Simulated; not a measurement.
```yaml
crystal:
  periodic: [false, false, false]
  atoms:
    - {symbol: C, position_ang: [-1.039700, -0.532000, -0.335900]}
    - {symbol: Si, position_ang: [0.476400, 0.282800, 0.173700]}
    - {symbol: F, position_ang: [0.612700, 1.741900, -0.023800]}
    - {symbol: H, position_ang: [-1.962400, -1.169700, -0.605700]}
    - {symbol: H, position_ang: [1.698500, -0.272000, 0.696700]}
basis:
  gaussian: {orbitals: def2-TZVPP}
total_charge: 1
hamiltonian: {xc: {name: CAM-B3LYP}, dispersion: d4}
output: {forces: true}
```

Geometry: atoms displaced at random (about 0.05 Å) from a stationary point of GFN2-xTB.

What structure does this define?

The species is CH₂FSi⁺. Its SMILES string is `[H]/[C+]=[SiH]/F`. Among its groups: Si–H bond. All atoms lie on one plane. Coordination: 1 C linear; 1 Si trigonal planar.

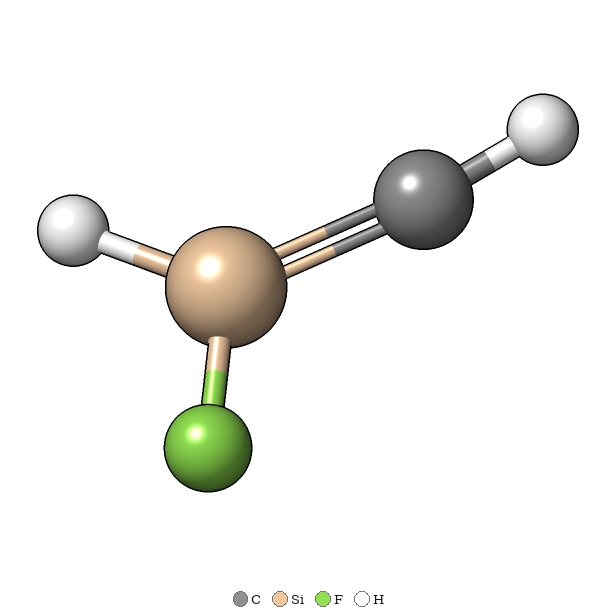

Figure made from data computed with an electronic-structure code.

Time and hardware: the CAM-B3LYP-D4/def2-TZVPP run behind this (5 atoms in its input) took 1.5 s (wall time) on 4 threads (processor not recorded). The program was a development build.
